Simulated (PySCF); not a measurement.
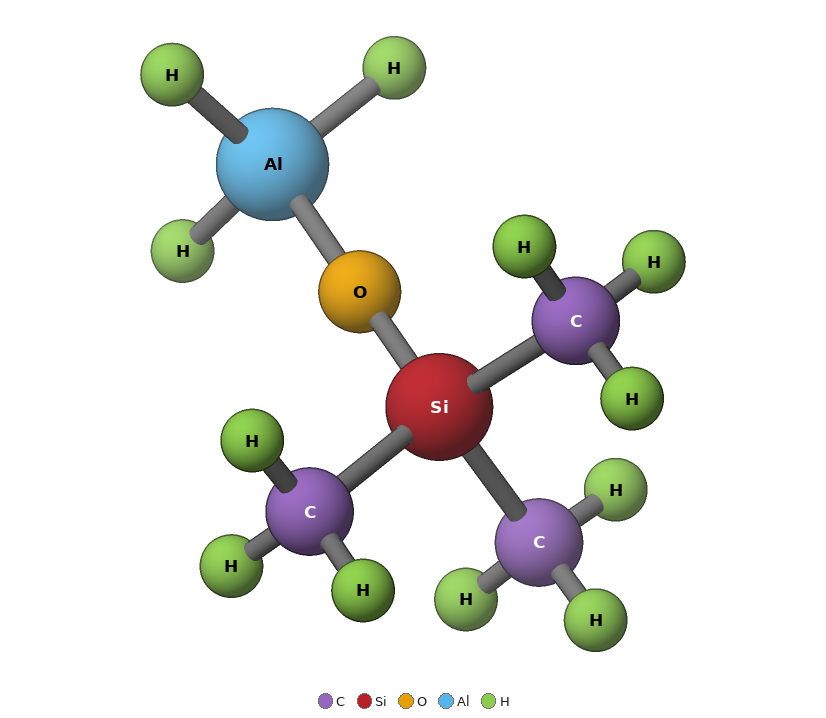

The picture shows a molecular structure as a ball-and-stick model. Every bond is drawn as one stick, whatever its order.

The species has charge −1 and is a spin singlet. Geometry: an end point of a reaction path computed with GFN2-xTB.

Question: What is the molecular formula?

Answer: C₃H₁₂AlOSi⁻, 18 atoms: 3 carbon, 12 hydrogen, 1 aluminium, 1 oxygen and 1 silicon.

Question: Name functional groups in it.

Answer: Among them: Si–O bond.

Question: How many bonds of each kind are drawn?

Answer: 9 C–H, 3 C–Si, 3 Al–H, 1 O–Si, 1 Al–O.

The PBE0/pcSseg-1 NMR shielding run behind this (18 atoms in its input) took 21 s on one thread of Arm Neoverse V1, with a peak memory of 0.82 GiB. The host was shared with other jobs.
